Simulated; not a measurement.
## Molecular dynamics of SiH₅ClO (part 1 of 3)

SiH₅ClO, computed with RKS PBE/def2-SVP.

It belongs to a series of runs on one base structure; here: dynamics from the highest image of the converged band.

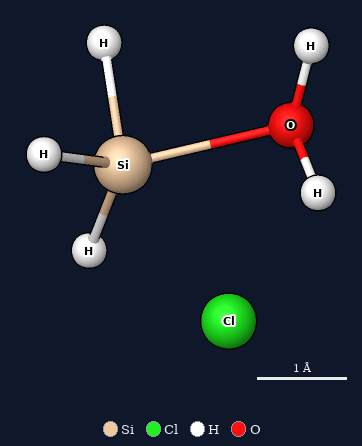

*The structure as given in the input (ball-and-stick view, seen at a tilt).*

The input
```yaml
crystal:
  periodic: [false, false, false]
  atoms:
    - { symbol: Si, position_ang: [-0.195135, 0.095814, -0.106547] }
    - { symbol: Cl, position_ang: [0.008645, 0.717434, 2.257506] }
    - { symbol: H, position_ang: [1.083922, -0.666222, 0.078482] }
    - { symbol: H, position_ang: [-0.12145, 1.528107, -0.523615] }
    - { symbol: H, position_ang: [-0.776115, -0.612659, -1.328898] }
    - { symbol: O, position_ang: [-1.890779, -0.325763, 0.743253] }
    - { symbol: H, position_ang: [-2.190242, -1.253169, 0.635501] }
    - { symbol: H, position_ang: [-1.575846, -0.113242, 1.71202] }
basis:
  gaussian: { orbitals: def2-SVP }
hamiltonian:
  xc: pbe
md:
  timestep: 0.5
  n_steps: 200
  ensemble: nve
  temperature: 100.0
  initial_velocities: maxwell_boltzmann
  seed: 3094
```

Run on 1 thread of Arm Neoverse V1, 24 GiB of memory available, shared host.

Command:
```bash
dft run input.yaml --threads 1 --pin off --max-ram 2048MiB --backend cpu --events-out ev --progress --plain --runs-dir out
```

What the program printed
```
Engine: dft, aarch64-unknown-linux-gnu
Functional definition: PBE
  parameter kappa = 0.804
  parameter beta = 0.06672455060314922
  exchange = pbe_x(kappa = kappa, mu = beta*pi^2/3)
  correlation = pbe_c(beta = beta)
824 factors; their error is unknown
mean field evaluation 1: about -22505.7266 eV, gradient 4.3e1 eV
mean field evaluation 2: about -22497.2290 eV, gradient 8.1e1 eV
mean field evaluation 4: about -22509.1628 eV, gradient 3.7e0 eV
mean field evaluation 8: about -22509.2026 eV, gradient 3.6e-2 eV
mean field evaluation 16: about -22509.1511 eV, gradient 5.0e-5 eV
mean field -22509.15109752 eV, -827.1960455832 hartree, gradient 5.0e-5 eV, S^2 0.000000; 0 other end points of the search recorded, 0 dependent functions left out
the calculation of the forces begins
reference -22509.15112743 eV, -827.1960466824 hartree; 22, 22 occupied and 53, 53 virtual orbitals, 824 factors
md step     0: t =     0.00 fs  T =   100.0 K  F+E_penalty+E_count = -22509.15109752 eV  E_kin = 0.077556 eV  conserved = -22509.07354152 eV  (24 SCF iters)
these checks for a lower state are left out or cut short: starts, cluster_reference, orbital_swaps, neighbouring_geometries, increment
824 factors; their error is unknown
mean field -22509.14960294 eV, -827.1959906584 hartree, gradient 1.5e-5 eV, S^2 0.000000; 0 other end points of the search recorded, 0 dependent functions left out
the calculation of the forces begins
reference -22509.14963286 eV, -827.1959917580 hartree; 22, 22 occupied and 53, 53 virtual orbitals, 824 factors
md step     1: t =     0.50 fs  T =    98.1 K  F+E_penalty+E_count = -22509.14960294 eV  E_kin = 0.076083 eV  conserved = -22509.07352042 eV  (27 SCF iters)
[... from here on the SCF iterations and repeated set-up lines of each step are left out, up to the last step ...]
md step     2: t =     1.00 fs  T =    93.4 K  F+E_penalty+E_count = -22509.14589984 eV  E_kin = 0.072422 eV  conserved = -22509.07347782 eV  (27 SCF iters)
md step     3: t =     1.50 fs  T =    86.7 K  F+E_penalty+E_count = -22509.14064609 eV  E_kin = 0.067223 eV  conserved = -22509.07342316 eV  (27 SCF iters)
md step     4: t =     2.00 fs  T =    79.1 K  F+E_penalty+E_count = -22509.13468812 eV  E_kin = 0.061319 eV  conserved = -22509.07336902 eV  (28 SCF iters)
md step     5: t =     2.50 fs  T =    71.6 K  F+E_penalty+E_count = -22509.12887556 eV  E_kin = 0.055551 eV  conserved = -22509.07332450 eV  (28 SCF iters)
md step     6: t =     3.00 fs  T =    65.3 K  F+E_penalty+E_count = -22509.12391341 eV  E_kin = 0.050618 eV  conserved = -22509.07329523 eV  (28 SCF iters)
md step     7: t =     3.50 fs  T =    60.6 K  F+E_penalty+E_count = -22509.12026980 eV  E_kin = 0.046987 eV  conserved = -22509.07328298 eV  (28 SCF iters)
md step     8: t =     4.00 fs  T =    57.8 K  F+E_penalty+E_count = -22509.11814478 eV  E_kin = 0.044858 eV  conserved = -22509.07328674 eV  (28 SCF iters)
md step     9: t =     4.50 fs  T =    57.0 K  F+E_penalty+E_count = -22509.11748457 eV  E_kin = 0.044181 eV  conserved = -22509.07330379 eV  (28 SCF iters)
md step    10: t =     5.00 fs  T =    57.6 K  F+E_penalty+E_count = -22509.11802227 eV  E_kin = 0.044691 eV  conserved = -22509.07333091 eV  (28 SCF iters)
md step    11: t =     5.50 fs  T =    59.3 K  F+E_penalty+E_count = -22509.11933033 eV  E_kin = 0.045966 eV  conserved = -22509.07336452 eV  (28 SCF iters)
md step    12: t =     6.00 fs  T =    61.2 K  F+E_penalty+E_count = -22509.12088067 eV  E_kin = 0.047480 eV  conserved = -22509.07340020 eV  (28 SCF iters)
md step    13: t =     6.50 fs  T =    62.8 K  F+E_penalty+E_count = -22509.12211560 eV  E_kin = 0.048683 eV  conserved = -22509.07343282 eV  (27 SCF iters)
md step    14: t =     7.00 fs  T =    63.3 K  F+E_penalty+E_count = -22509.12252939 eV  E_kin = 0.049072 eV  conserved = -22509.07345690 eV  (28 SCF iters)
md step    15: t =     7.50 fs  T =    62.3 K  F+E_penalty+E_count = -22509.12175363 eV  E_kin = 0.048286 eV  conserved = -22509.07346744 eV  (28 SCF iters)
md step    16: t =     8.00 fs  T =    59.5 K  F+E_penalty+E_count = -22509.11963189 eV  E_kin = 0.046170 eV  conserved = -22509.07346224 eV  (28 SCF iters)
md step    17: t =     8.50 fs  T =    55.2 K  F+E_penalty+E_count = -22509.11625915 eV  E_kin = 0.042818 eV  conserved = -22509.07344148 eV  (25 SCF iters)
md step    18: t =     9.00 fs  T =    49.7 K  F+E_penalty+E_count = -22509.11197486 eV  E_kin = 0.038566 eV  conserved = -22509.07340900 eV  (28 SCF iters)
md step    19: t =     9.50 fs  T =    43.7 K  F+E_penalty+E_count = -22509.10730187 eV  E_kin = 0.033931 eV  conserved = -22509.07337128 eV  (28 SCF iters)
md step    20: t =    10.00 fs  T =    38.0 K  F+E_penalty+E_count = -22509.10284382 eV  E_kin = 0.029508 eV  conserved = -22509.07333540 eV  (28 SCF iters)
md step    21: t =    10.50 fs  T =    33.3 K  F+E_penalty+E_count = -22509.09916753 eV  E_kin = 0.025858 eV  conserved = -22509.07330928 eV  (28 SCF iters)
md step    22: t =    11.00 fs  T =    30.2 K  F+E_penalty+E_count = -22509.09669068 eV  E_kin = 0.023394 eV  conserved = -22509.07329685 eV  (28 SCF iters)
md step    23: t =    11.50 fs  T =    28.8 K  F+E_penalty+E_count = -22509.09561086 eV  E_kin = 0.022311 eV  conserved = -22509.07329961 eV  (28 SCF iters)
md step    24: t =    12.00 fs  T =    29.1 K  F+E_penalty+E_count = -22509.09588260 eV  E_kin = 0.022567 eV  conserved = -22509.07331556 eV  (28 SCF iters)
md step    25: t =    12.50 fs  T =    30.8 K  F+E_penalty+E_count = -22509.09724940 eV  E_kin = 0.023909 eV  conserved = -22509.07334005 eV  (28 SCF iters)
md step    26: t =    13.00 fs  T =    33.5 K  F+E_penalty+E_count = -22509.09931775 eV  E_kin = 0.025951 eV  conserved = -22509.07336720 eV  (28 SCF iters)
md step    27: t =    13.50 fs  T =    36.4 K  F+E_penalty+E_count = -22509.10165074 eV  E_kin = 0.028259 eV  conserved = -22509.07339162 eV  (28 SCF iters)
md step    28: t =    14.00 fs  T =    39.3 K  F+E_penalty+E_count = -22509.10385459 eV  E_kin = 0.030445 eV  conserved = -22509.07340948 eV  (28 SCF iters)
md step    29: t =    14.50 fs  T =    41.5 K  F+E_penalty+E_count = -22509.10563842 eV  E_kin = 0.032219 eV  conserved = -22509.07341942 eV  (28 SCF iters)
md step    30: t =    15.00 fs  T =    43.1 K  F+E_penalty+E_count = -22509.10683695 eV  E_kin = 0.033415 eV  conserved = -22509.07342193 eV  (28 SCF iters)
md step    31: t =    15.50 fs  T =    43.8 K  F+E_penalty+E_count = -22509.10740124 eV  E_kin = 0.033982 eV  conserved = -22509.07341951 eV  (28 SCF iters)
md step    32: t =    16.00 fs  T =    43.8 K  F+E_penalty+E_count = -22509.10736582 eV  E_kin = 0.033952 eV  conserved = -22509.07341418 eV  (28 SCF iters)
md step    33: t =    16.50 fs  T =    43.1 K  F+E_penalty+E_count = -22509.10681206 eV  E_kin = 0.033405 eV  conserved = -22509.07340727 eV  (28 SCF iters)
md step    34: t =    17.00 fs  T =    41.8 K  F+E_penalty+E_count = -22509.10584003 eV  E_kin = 0.032440 eV  conserved = -22509.07340024 eV  (28 SCF iters)
md step    35: t =    17.50 fs  T =    40.2 K  F+E_penalty+E_count = -22509.10455340 eV  E_kin = 0.031160 eV  conserved = -22509.07339300 eV  (25 SCF iters)
md step    36: t =    18.00 fs  T =    38.3 K  F+E_penalty+E_count = -22509.10306254 eV  E_kin = 0.029678 eV  conserved = -22509.07338466 eV  (28 SCF iters)
md step    37: t =    18.50 fs  T =    36.3 K  F+E_penalty+E_count = -22509.10149709 eV  E_kin = 0.028122 eV  conserved = -22509.07337505 eV  (28 SCF iters)
md step    38: t =    19.00 fs  T =    34.4 K  F+E_penalty+E_count = -22509.10001369 eV  E_kin = 0.026650 eV  conserved = -22509.07336413 eV  (28 SCF iters)
md step    39: t =    19.50 fs  T =    32.8 K  F+E_penalty+E_count = -22509.09879342 eV  E_kin = 0.025440 eV  conserved = -22509.07335299 eV  (28 SCF iters)
md step    40: t =    20.00 fs  T =    31.8 K  F+E_penalty+E_count = -22509.09802253 eV  E_kin = 0.024679 eV  conserved = -22509.07334344 eV  (28 SCF iters)
md step    41: t =    20.50 fs  T =    31.6 K  F+E_penalty+E_count = -22509.09786230 eV  E_kin = 0.024525 eV  conserved = -22509.07333744 eV  (27 SCF iters)
md step    42: t =    21.00 fs  T =    32.3 K  F+E_penalty+E_count = -22509.09841563 eV  E_kin = 0.025079 eV  conserved = -22509.07333685 eV  (28 SCF iters)
md step    43: t =    21.50 fs  T =    34.0 K  F+E_penalty+E_count = -22509.09969635 eV  E_kin = 0.026353 eV  conserved = -22509.07334320 eV  (28 SCF iters)
md step    44: t =    22.00 fs  T =    36.4 K  F+E_penalty+E_count = -22509.10160443 eV  E_kin = 0.028247 eV  conserved = -22509.07335774 eV  (28 SCF iters)
md step    45: t =    22.50 fs  T =    39.4 K  F+E_penalty+E_count = -22509.10391117 eV  E_kin = 0.030531 eV  conserved = -22509.07338013 eV  (28 SCF iters)
md step    46: t =    23.00 fs  T =    42.4 K  F+E_penalty+E_count = -22509.10626648 eV  E_kin = 0.032859 eV  conserved = -22509.07340720 eV  (28 SCF iters)
md step    47: t =    23.50 fs  T =    44.9 K  F+E_penalty+E_count = -22509.10824380 eV  E_kin = 0.034809 eV  conserved = -22509.07343523 eV  (28 SCF iters)
md step    48: t =    24.00 fs  T =    46.4 K  F+E_penalty+E_count = -22509.10941537 eV  E_kin = 0.035959 eV  conserved = -22509.07345663 eV  (28 SCF iters)
md step    49: t =    24.50 fs  T =    46.4 K  F+E_penalty+E_count = -22509.10945646 eV  E_kin = 0.035991 eV  conserved = -22509.07346562 eV  (28 SCF iters)
md step    50: t =    25.00 fs  T =    44.8 K  F+E_penalty+E_count = -22509.10823545 eV  E_kin = 0.034777 eV  conserved = -22509.07345877 eV  (28 SCF iters)
md step    51: t =    25.50 fs  T =    41.8 K  F+E_penalty+E_count = -22509.10586639 eV  E_kin = 0.032430 eV  conserved = -22509.07343640 eV  (28 SCF iters)
md step    52: t =    26.00 fs  T =    37.8 K  F+E_penalty+E_count = -22509.10270597 eV  E_kin = 0.029304 eV  conserved = -22509.07340212 eV  (28 SCF iters)
md step    53: t =    26.50 fs  T =    33.4 K  F+E_penalty+E_count = -22509.09929746 eV  E_kin = 0.025936 eV  conserved = -22509.07336130 eV  (25 SCF iters)
md step    54: t =    27.00 fs  T =    29.6 K  F+E_penalty+E_count = -22509.09627944 eV  E_kin = 0.022957 eV  conserved = -22509.07332228 eV  (28 SCF iters)
md step    55: t =    27.50 fs  T =    27.0 K  F+E_penalty+E_count = -22509.09426877 eV  E_kin = 0.020977 eV  conserved = -22509.07329184 eV  (28 SCF iters)
md step    56: t =    28.00 fs  T =    26.4 K  F+E_penalty+E_count = -22509.09374622 eV  E_kin = 0.020470 eV  conserved = -22509.07327660 eV  (21 SCF iters)
md step    57: t =    28.50 fs  T =    27.9 K  F+E_penalty+E_count = -22509.09495163 eV  E_kin = 0.021671 eV  conserved = -22509.07328104 eV  (21 SCF iters)
md step    58: t =    29.00 fs  T =    31.6 K  F+E_penalty+E_count = -22509.09781125 eV  E_kin = 0.024505 eV  conserved = -22509.07330664 eV  (22 SCF iters)
md step    59: t =    29.50 fs  T =    36.8 K  F+E_penalty+E_count = -22509.10191606 eV  E_kin = 0.028566 eV  conserved = -22509.07335044 eV  (28 SCF iters)
md step    60: t =    30.00 fs  T =    42.8 K  F+E_penalty+E_count = -22509.10657077 eV  E_kin = 0.033166 eV  conserved = -22509.07340469 eV  (28 SCF iters)
md step    61: t =    30.50 fs  T =    48.3 K  F+E_penalty+E_count = -22509.11091809 eV  E_kin = 0.037460 eV  conserved = -22509.07345784 eV  (28 SCF iters)
md step    62: t =    31.00 fs  T =    52.4 K  F+E_penalty+E_count = -22509.11412283 eV  E_kin = 0.040625 eV  conserved = -22509.07349753 eV  (28 SCF iters)
md step    63: t =    31.50 fs  T =    54.2 K  F+E_penalty+E_count = -22509.11557400 eV  E_kin = 0.042062 eV  conserved = -22509.07351225 eV  (28 SCF iters)
md step    64: t =    32.00 fs  T =    53.6 K  F+E_penalty+E_count = -22509.11505607 eV  E_kin = 0.041560 eV  conserved = -22509.07349616 eV  (28 SCF iters)
md step    65: t =    32.50 fs  T =    50.8 K  F+E_penalty+E_count = -22509.11283122 eV  E_kin = 0.039379 eV  conserved = -22509.07345242 eV  (28 SCF iters)
md step    66: t =    33.00 fs  T =    46.7 K  F+E_penalty+E_count = -22509.10959197 eV  E_kin = 0.036200 eV  conserved = -22509.07339211 eV  (28 SCF iters)
md step    67: t =    33.50 fs  T =    42.5 K  F+E_penalty+E_count = -22509.10628427 eV  E_kin = 0.032952 eV  conserved = -22509.07333256 eV  (28 SCF iters)
md step    68: t =    34.00 fs  T =    39.4 K  F+E_penalty+E_count = -22509.10383916 eV  E_kin = 0.030548 eV  conserved = -22509.07329093 eV  (21 SCF iters)
md step    69: t =    34.50 fs  T =    38.2 K  F+E_penalty+E_count = -22509.10290324 eV  E_kin = 0.029624 eV  conserved = -22509.07327893 eV  (21 SCF iters)
md step    70: t =    35.00 fs  T =    39.2 K  F+E_penalty+E_count = -22509.10366450 eV  E_kin = 0.030368 eV  conserved = -22509.07329677 eV  (21 SCF iters)
md step    71: t =    35.50 fs  T =    41.9 K  F+E_penalty+E_count = -22509.10584638 eV  E_kin = 0.032512 eV  conserved = -22509.07333439 eV  (28 SCF iters)
md step    72: t =    36.00 fs  T =    45.8 K  F+E_penalty+E_count = -22509.10886077 eV  E_kin = 0.035484 eV  conserved = -22509.07337646 eV  (28 SCF iters)
md step    73: t =    36.50 fs  T =    49.8 K  F+E_penalty+E_count = -22509.11204417 eV  E_kin = 0.038635 eV  conserved = -22509.07340921 eV  (25 SCF iters)
md step    74: t =    37.00 fs  T =    53.4 K  F+E_penalty+E_count = -22509.11487186 eV  E_kin = 0.041446 eV  conserved = -22509.07342552 eV  (28 SCF iters)
md step    75: t =    37.50 fs  T =    56.3 K  F+E_penalty+E_count = -22509.11707250 eV  E_kin = 0.043646 eV  conserved = -22509.07342601 eV  (28 SCF iters)
md step    76: t =    38.00 fs  T =    58.3 K  F+E_penalty+E_count = -22509.11862477 eV  E_kin = 0.045209 eV  conserved = -22509.07341559 eV  (28 SCF iters)
md step    77: t =    38.50 fs  T =    59.7 K  F+E_penalty+E_count = -22509.11967728 eV  E_kin = 0.046275 eV  conserved = -22509.07340214 eV  (28 SCF iters)
md step    78: t =    39.00 fs  T =    60.7 K  F+E_penalty+E_count = -22509.12044153 eV  E_kin = 0.047052 eV  conserved = -22509.07338999 eV  (28 SCF iters)
md step    79: t =    39.50 fs  T =    61.5 K  F+E_penalty+E_count = -22509.12111727 eV  E_kin = 0.047735 eV  conserved = -22509.07338190 eV  (28 SCF iters)
md step    80: t =    40.00 fs  T =    62.5 K  F+E_penalty+E_count = -22509.12185370 eV  E_kin = 0.048477 eV  conserved = -22509.07337641 eV  (28 SCF iters)
md step    81: t =    40.50 fs  T =    63.7 K  F+E_penalty+E_count = -22509.12274940 eV  E_kin = 0.049376 eV  conserved = -22509.07337388 eV  (28 SCF iters)
md step    82: t =    41.00 fs  T =    65.1 K  F+E_penalty+E_count = -22509.12385324 eV  E_kin = 0.050479 eV  conserved = -22509.07337447 eV  (28 SCF iters)
md step    83: t =    41.50 fs  T =    66.8 K  F+E_penalty+E_count = -22509.12516361 eV  E_kin = 0.051785 eV  conserved = -22509.07337850 eV  (28 SCF iters)
md step    84: t =    42.00 fs  T =    68.6 K  F+E_penalty+E_count = -22509.12662451 eV  E_kin = 0.053239 eV  conserved = -22509.07338557 eV  (28 SCF iters)
md step    85: t =    42.50 fs  T =    70.6 K  F+E_penalty+E_count = -22509.12813236 eV  E_kin = 0.054740 eV  conserved = -22509.07339280 eV  (28 SCF iters)
md step    86: t =    43.00 fs  T =    72.4 K  F+E_penalty+E_count = -22509.12957191 eV  E_kin = 0.056173 eV  conserved = -22509.07339843 eV  (28 SCF iters)
md step    87: t =    43.50 fs  T =    74.1 K  F+E_penalty+E_count = -22509.13086614 eV  E_kin = 0.057469 eV  conserved = -22509.07339758 eV  (27 SCF iters)
md step    88: t =    44.00 fs  T =    75.6 K  F+E_penalty+E_count = -22509.13203697 eV  E_kin = 0.058648 eV  conserved = -22509.07338853 eV  (28 SCF iters)
md step    89: t =    44.50 fs  T =    77.2 K  F+E_penalty+E_count = -22509.13322805 eV  E_kin = 0.059854 eV  conserved = -22509.07337360 eV  (28 SCF iters)
md step    90: t =    45.00 fs  T =    79.1 K  F+E_penalty+E_count = -22509.13466725 eV  E_kin = 0.061308 eV  conserved = -22509.07335922 eV  (28 SCF iters)
md step    91: t =    45.50 fs  T =    81.5 K  F+E_penalty+E_count = -22509.13656788 eV  E_kin = 0.063214 eV  conserved = -22509.07335345 eV  (25 SCF iters)
md step    92: t =    46.00 fs  T =    84.6 K  F+E_penalty+E_count = -22509.13900608 eV  E_kin = 0.065644 eV  conserved = -22509.07336233 eV  (28 SCF iters)
md step    93: t =    46.50 fs  T =    88.3 K  F+E_penalty+E_count = -22509.14183281 eV  E_kin = 0.068446 eV  conserved = -22509.07338671 eV  (28 SCF iters)
md step    94: t =    47.00 fs  T =    91.9 K  F+E_penalty+E_count = -22509.14466771 eV  E_kin = 0.071248 eV  conserved = -22509.07342013 eV  (28 SCF iters)
md step    95: t =    47.50 fs  T =    94.8 K  F+E_penalty+E_count = -22509.14698926 eV  E_kin = 0.073537 eV  conserved = -22509.07345249 eV  (28 SCF iters)
md step    96: t =    48.00 fs  T =    96.5 K  F+E_penalty+E_count = -22509.14828560 eV  E_kin = 0.074811 eV  conserved = -22509.07347429 eV  (27 SCF iters)
md step    97: t =    48.50 fs  T =    96.4 K  F+E_penalty+E_count = -22509.14820970 eV  E_kin = 0.074731 eV  conserved = -22509.07347823 eV  (27 SCF iters)
md step    98: t =    49.00 fs  T =    94.4 K  F+E_penalty+E_count = -22509.14669259 eV  E_kin = 0.073230 eV  conserved = -22509.07346238 eV  (28 SCF iters)
md step    99: t =    49.50 fs  T =    91.0 K  F+E_penalty+E_count = -22509.14397707 eV  E_kin = 0.070547 eV  conserved = -22509.07342985 eV  (28 SCF iters)
md step   100: t =    50.00 fs  T =    86.6 K  F+E_penalty+E_count = -22509.14056818 eV  E_kin = 0.067179 eV  conserved = -22509.07338874 eV  (28 SCF iters)
md step   101: t =    50.50 fs  T =    82.2 K  F+E_penalty+E_count = -22509.13711187 eV  E_kin = 0.063763 eV  conserved = -22509.07334880 eV  (28 SCF iters)
md step   102: t =    51.00 fs  T =    78.5 K  F+E_penalty+E_count = -22509.13423812 eV  E_kin = 0.060918 eV  conserved = -22509.07331982 eV  (28 SCF iters)
md step   103: t =    51.50 fs  T =    76.2 K  F+E_penalty+E_count = -22509.13240460 eV  E_kin = 0.059095 eV  conserved = -22509.07330920 eV  (28 SCF iters)
md step   104: t =    52.00 fs  T =    75.4 K  F+E_penalty+E_count = -22509.13177969 eV  E_kin = 0.058460 eV  conserved = -22509.07331984 eV  (28 SCF iters)
md step   105: t =    52.50 fs  T =    75.9 K  F+E_penalty+E_count = -22509.13219474 eV  E_kin = 0.058845 eV  conserved = -22509.07334962 eV  (28 SCF iters)
md step   106: t =    53.00 fs  T =    77.1 K  F+E_penalty+E_count = -22509.13317987 eV  E_kin = 0.059789 eV  conserved = -22509.07339118 eV  (28 SCF iters)
md step   107: t =    53.50 fs  T =    78.2 K  F+E_penalty+E_count = -22509.13408304 eV  E_kin = 0.060650 eV  conserved = -22509.07343315 eV  (28 SCF iters)
md step   108: t =    54.00 fs  T =    78.4 K  F+E_penalty+E_count = -22509.13425058 eV  E_kin = 0.060788 eV  conserved = -22509.07346223 eV  (28 SCF iters)
```

Time and hardware: the PBE/def2-SVP dynamics run behind this (8 atoms in its input) took 6.1 min (wall time) on one thread of Arm Neoverse V1. The machine was shared, and the program was a development build.
